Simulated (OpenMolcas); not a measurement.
# Yb³⁺ with 4 ligands (fluoride): CASSCF and CASPT2 levels and susceptibility

Which state of Yb³⁺ lies lowest among these ligands, how large is the field, and what χT follows?

Program: OpenMolcas 26.06. Level of theory: state-averaged CASSCF and CASPT2, spin-orbit coupling by RASSI with atomic mean-field integrals. These are calculated values, not measurements, unless marked.

## Step 1: What is computed

| Property | Result |
| --- | --- |
| Species | Yb³⁺ (ytterbium, Z = 70, 67 electrons) |
| Basis | ANO-RCC-VDZP [7s6p4d2f1g], 124 functions with the ligands |
| Scalar Hamiltonian | DKH2, point nucleus |
| Inactive shells | 1s 2s 2p 3s 3p 3d 4s 4p 4d 5s 5p of the metal, and all ligand shells |
| Active space | 13 electrons in 7 orbitals (4f) |
| Some configurations of this space | 4f13 |
| Orbitals | optimised for the highest spin of each parity, averaged over all roots |

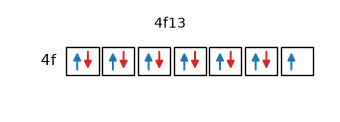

The shells outside the core, filled by Hund's rule for the drawing.

Yb³⁺ is taken with 4 ligands (fluoride) in tetrahedron coordination (Td) at 2.09 Å. A charge of +0.25 e stands 2.4 Å behind each ligand. Ligand basis ANO-RCC-VDZP. The distances are assumed, not relaxed.

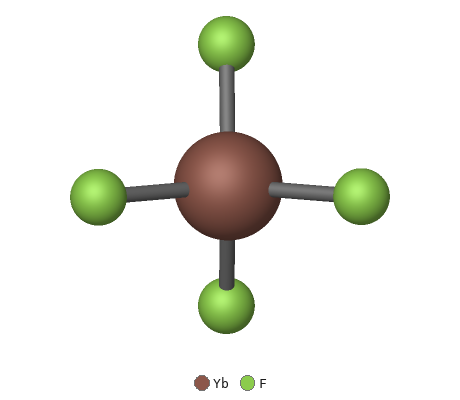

The cluster treated with basis functions (ytterbium brown, fluorine green); what lies farther out is not drawn.

```xyz
5

Yb    0.0000    0.0000    0.0000
F     1.2067    1.2067    1.2067
F     1.2067   -1.2067   -1.2067
F    -1.2067    1.2067   -1.2067
F    -1.2067   -1.2067    1.2067
```

The work runs as a chain of OpenMolcas steps in one folder; each step below is one input file. Labels, J, g values, rates, χT and fits are worked out afterwards by a script from the matrices that RASSI stores.

## Step 2: One- and two-electron integrals

a.inp

```
&GATEWAY
Coord
5

Yb 0.0 0.0 0.0
F 1.206662 1.206662 1.206662
F 1.206662 -1.206662 -1.206662
F -1.206662 1.206662 -1.206662
F -1.206662 -1.206662 1.206662
Basis=Yb.ANO-RCC-VDZP,F.ANO-RCC-VDZP
Group=NoSym
NoMove
AngMom=0.0 0.0 0.0
AMFI
RICD
XField
4 Angstrom 0
2.592303 2.592303 2.592303 0.250000
2.592303 -2.592303 -2.592303 0.250000
-2.592303 2.592303 -2.592303 0.250000
-2.592303 -2.592303 2.592303 0.250000
&SEWARD
```

Launch:

```console
$ OMP_NUM_THREADS=1 MOLCAS_MEM=2457 MOLCAS_PROJECT=a pymolcas a.inp > a.log
```

Standard output:

```text
Basis set label: YB.ANO-RCC...7S6P4D2F1G.

      Electronic valence basis set:
      ------------------
      Associated Effective Charge  70.000000 au
      Associated Actual Charge     70.000000 au
      Nuclear Model: Point charge

      Shell  nPrim  nBasis  Cartesian Spherical Contaminant
         s      25       7        X
         p      22       6        X
         d      15       4                 X
         f      11       2                 X
         g       4       1                 X
                  Relativistic Douglas-Kroll-Hess integrals:
                    - DKH order of Hamiltonian: 2
                    - DKH order of Properties : 0
                  Atomic mean-field integrals
```

## Step 3: Reference wave functions, doublets, 7 roots

a.inp

```
&RASSCF
FileOrb=start.orb
Symmetry=1
Spin=2
nActEl=13 0 0
Inactive=47
Ras2=7
CIRoot=7 7 1
SDav=7
CIMx=300
Iter=150 100
PrWF=0.3
OrbListing=Nothing
MaxOrb=0
LevShft=1.0
>>> COPY $Project.JobIph JOB001
```

Launch:

```console
$ OMP_NUM_THREADS=1 MOLCAS_MEM=2457 MOLCAS_PROJECT=a pymolcas a.inp > a.log
```

start.orb holds start orbitals that the driver prepared beforehand, or those of the step before.

Standard output, shortened:

```text
[...]
      Number of active orbitals                  7
[...]
      Spin quantum number                      0.5
[...]
      Active orbitals                            7
[...]
      Number of CSFs                             7
      Number of root(s) required                 7
[...]
      Convergence after 16 iterations
[...]
      Natural orbitals and occupation numbers for root  1
      sym 1:   2.000000   1.000000   2.000000   2.000000   2.000000   2.000000   2.000000
      Natural orbitals and occupation numbers for root  2
      sym 1:   2.000000   1.000000   2.000000   2.000000   2.000000   2.000000   2.000000
      Natural orbitals and occupation numbers for root  3
      sym 1:   2.000000   2.000000   2.000000   2.000000   1.000000   2.000000   2.000000
::    RASSCF root number  1 Total energy: -14445.26921443
::    RASSCF root number  2 Total energy: -14445.26765962
::    RASSCF root number  3 Total energy: -14445.26765962
::    RASSCF root number  4 Total energy: -14445.26765962
::    RASSCF root number  5 Total energy: -14445.26745692
::    RASSCF root number  6 Total energy: -14445.26745692
::    RASSCF root number  7 Total energy: -14445.26745692
```

## Step 4: RASSI: spin-orbit coupling between the states

a.inp

```
&RASSI
NrOfJobIphs=1 7
1 2 3 4 5 6 7
IphNames
JOB001
EJob
SpinOrbit
DIPRint=1.0
SOCoupling=1000.0
Subsets=2
Property=9
'ANGMOM' 1 'ANGMOM' 2 'ANGMOM' 3 'MLTPL  1' 1 'MLTPL  1' 2 'MLTPL  1' 3
'AMFI' 1 'AMFI' 2 'AMFI' 3
SOProperty=3
'ANGMOM' 1 'ANGMOM' 2 'ANGMOM' 3
```

Standard output, shortened:

```text
SPIN-FREE ENERGIES:
  (Shifted by EMIN (a.u.) =     -14445.2692144285)
 SF State       Relative EMIN(au)   Rel lowest level(eV)    D:o, cm**(-1)
     1             0.0000000000        0.0000000000              0.0000
     2             0.0015548040        0.0423083719            341.2400
     3             0.0015548040        0.0423083719            341.2400
     4             0.0015548040        0.0423083719            341.2400
     5             0.0017575085        0.0478242425            385.7285
     6             0.0017575085        0.0478242425            385.7285
     7             0.0017575085        0.0478242425            385.7285
     Dipole printing threshold changed to   1.00000000E+00
[...]
Eigenvalues of complex Hamiltonian:
   -----------------------------------
  (Shifted by EMIN (a.u.) =     -14445.2692144285)
 SO State       Relative EMIN(au)   Rel lowest level(eV)    D:o, cm**(-1)
     1            -0.0197815270        0.0000000000              0.0000
     2            -0.0197815270        0.0000000000              0.0000
     3            -0.0188089605        0.0264648834            213.4537
     4            -0.0188089605        0.0264648831            213.4537
     5            -0.0188089605        0.0264648831            213.4537
     6            -0.0188089605        0.0264648834            213.4537
     7            -0.0186680662        0.0302988116            244.3764
     8            -0.0186680662        0.0302988116            244.3764
     9             0.0281507355        1.3043033095          10519.9157
    10             0.0281507355        1.3043033095          10519.9157
    11             0.0289268581        1.3254226806          10690.2549
[...]
```

These steps took 20 s in all on 1 thread of Arm Neoverse V1, shared host.

Spin-free states, with their symmetry labels:

| state | degeneracy | E (cm-1) | free-ion L (%) |
| --- | --- | --- | --- |
| 2A1 | 1 | 0 | F (100) |
| 2T1 | 3 | 341 | F (100) |
| 2T2 | 3 | 386 | F (100) |

With spin-orbit coupling:

```json
{"E (cm-1)": "0.0", "Degeneracy": "2", "Label": "Γ6", "2S+1": "2", "J": "3.50", "abs mJ (%)": "5/2 (75)", "g": "3.44 3.44 3.44"}
{"E (cm-1)": "213.5", "Degeneracy": "4", "Label": "Γ8", "2S+1": "2", "J": "3.51", "abs mJ (%)": "3/2 (38)", "g": ""}
{"E (cm-1)": "244.4", "Degeneracy": "2", "Label": "Γ7", "2S+1": "2", "J": "3.51", "abs mJ (%)": "1/2 (58)", "g": "2.66 2.66 2.66"}
{"E (cm-1)": "10520", "Degeneracy": "2", "Label": "Γ6", "2S+1": "2", "J": "2.50", "abs mJ (%)": "3/2 (83)", "g": "1.43 1.43 1.43"}
{"E (cm-1)": "10690", "Degeneracy": "4", "Label": "Γ8", "2S+1": "2", "J": "2.51", "abs mJ (%)": "1/2 (50)", "g": ""}
```

Principal g values are given for doublets only; a zero marks a field direction without first-order Zeeman splitting.

Powder χT (cm³ K/mol): 1.13 at 2 K, 1.15 at 5 K, 1.20 at 10 K, 1.30 at 20 K, 1.58 at 50 K, 2.01 at 100 K, 2.26 at 150 K, 2.38 at 200 K, 2.45 at 250 K, 2.48 at 300 K.

The orbitals of the open shell are 99 to 100 % metal; the Mulliken charge of the metal is +2.46 e.

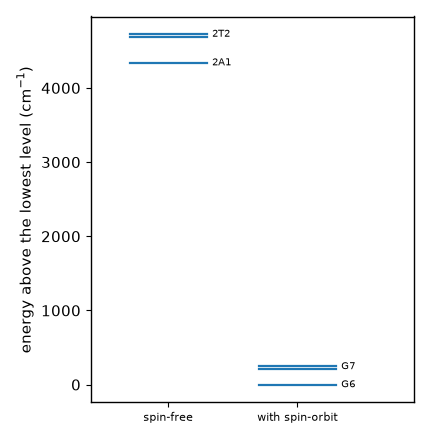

The states in the field without (left) and with (right) spin-orbit coupling.

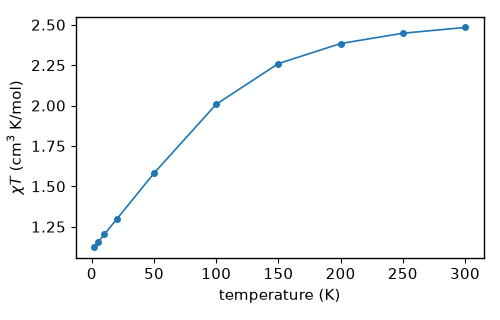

χT against temperature.

Stevens parameters of the J = 7/2 multiplet, 244 cm⁻¹ wide (cm⁻¹): B40 = 1.349e-01, B44 = 6.747e-01, B60 = 1.460e-03, B64 = -3.067e-02.

## Step 5: CASPT2: IPEA 0.25, imaginary shift 0.1 (closed shells correlated: 5s 5p of the metal, with ligand shells; the Frozen line counts the rest)

a.inp

```
>>> COPY JOB001 $Project.JobIph
&CASPT2
Multistate=7 1 2 3 4 5 6 7
NoMult
Frozen=27
IPEA=0.25
Imaginary=0.1
MaxIter=60
WThr=0.0 0.3 0.05
PrWF=0.5
NoMix
```

Standard output:

```text
Orbital specifications:
      -----------------------

      Symmetry species                           1
                                                 a
      Frozen orbitals                           27
      Inactive orbitals                         20
      Active orbitals                            7
      Secondary orbitals                        70
      Deleted orbitals                           0
      Number of basis functions                124
Type of calculation                        SS-CASPT2
      Fock operator                              state-specific
      IPEA shift                                 0.25
      Real shift                                 0.00
      Imaginary shift                            0.10
      The input orbitals will be transformed to quasi-canonical
Reference energy:      -14445.2692144285
      E2 (Non-variational):      -1.6913491871
      Shift correction:          -0.0009066730
      E2 (Variational):          -1.6922558601
      Total energy:          -14446.9614702886
      Residual norm:              0.0000005751
      Reference weight:           0.74712
      Contributions to the CASPT2 correlation energy
      Active & Virtual Only:         -0.4744685901
      One Inactive Excited:          -0.2075608892
      Two Inactive Excited:          -1.0093197077
Reference energy:      -14445.2676596245
      E2 (Non-variational):      -1.6912161313
      Shift correction:          -0.0009072101
      E2 (Variational):          -1.6921233413
      Total energy:          -14446.9597829658
      Residual norm:              0.0000009552
      Reference weight:           0.74709
      Contributions to the CASPT2 correlation energy
      Active & Virtual Only:         -0.4744819073
      One Inactive Excited:          -0.2074635894
      Two Inactive Excited:          -1.0092706345
::    CASPT2 Root  1     Total energy: -14446.96147029
::    CASPT2 Root  2     Total energy: -14446.95978297
::    CASPT2 Root  3     Total energy: -14446.95978885
::    CASPT2 Root  4     Total energy: -14446.95973929
::    CASPT2 Root  5     Total energy: -14446.95936760
::    CASPT2 Root  6     Total energy: -14446.95929715
::    CASPT2 Root  7     Total energy: -14446.95928266
```

Time for this run: 41 s (1 thread of Arm Neoverse V1, shared host).

SS-CASPT2: lowest energy less the reference's lowest, -1.6923 hartree; reference weights 0.747.

States without spin-orbit coupling:

| state | degeneracy | E (cm-1) | free-ion L (%) |
| --- | --- | --- | --- |
| 2A1 | 1 | 0 | F (100) |
| 2T1 | 3 | 373 | F (100) |
| 2T2 | 3 | 473 | F (100) |

With spin-orbit coupling:

```tsv
E (cm-1)	Degeneracy	Label	2S+1	J	abs mJ (%)	g
0	2	Γ6	2	3.50	5/2 (75)	3.44 3.44 3.44
250	4	Γ8	2	3.51	3/2 (38)	
320	2	Γ7	2	3.51	1/2 (58)	2.66 2.66 2.66
10530	2	Γ6	2	2.50	3/2 (83)	1.44 1.44 1.44
10740	4	Γ8	2	2.51	1/2 (50)
```

Powder χT (cm³ K/mol): 1.12 at 2 K, 1.15 at 5 K, 1.19 at 10 K, 1.27 at 20 K, 1.51 at 50 K, 1.89 at 100 K, 2.16 at 150 K, 2.31 at 200 K, 2.40 at 250 K, 2.45 at 300 K.

## Step 6: The methods side by side

A. CASSCF
B. SS-CASPT2, IPEA 0.25, imaginary shift 0.1 (closed shells correlated: 5s 5p of the metal, with ligand shells; the Frozen line counts the rest)

| method | ground state | first state of that spin (cm-1) | first gap with spin-orbit (cm-1) | χT at 300 K |
| --- | --- | --- | --- | --- |
| A | 2A1 | 2T1 341.2 | 213.5 | 2.48 |
| B | 2A1 | 2T1 373.1 | 251.8 | 2.45 |

## Step 7: Outcome

| quantity | value |
| --- | --- |
| method | SS-CASPT2, IPEA 0.25, imaginary shift 0.1 (closed shells correlated: 5s 5p of the metal, with ligand shells; the Frozen line counts the rest) |
| spin-free ground state | 2A1, 1-fold in its orbital part |
| first state of the same spin within the active space | 2T1 at 373 cm⁻¹ |
| lowest level | 2-fold Γ6, g = 3.44, 3.44, 3.44 |
| next level | 251.8 cm⁻¹ |
| χT at 300 K | 2.45 cm³ K/mol |
| effective moment at 300 K | 4.42 μB |

Cost by method:

| method | time of its own steps | time with the reference |
| --- | --- | --- |
| A. CASSCF | 20 s | 20 s |
| B. SS-CASPT2, IPEA 0.25, imaginary shift 0.1, +5s 5p | 41 s | 61 s |

Times are of one thread on a shared host.

What this shows: The spin-free ground state (2A1) comes to 100 % from free-ion F terms and keeps the highest spin of the shell. CASPT2 does not keep the components of a term degenerate, and the means are used.
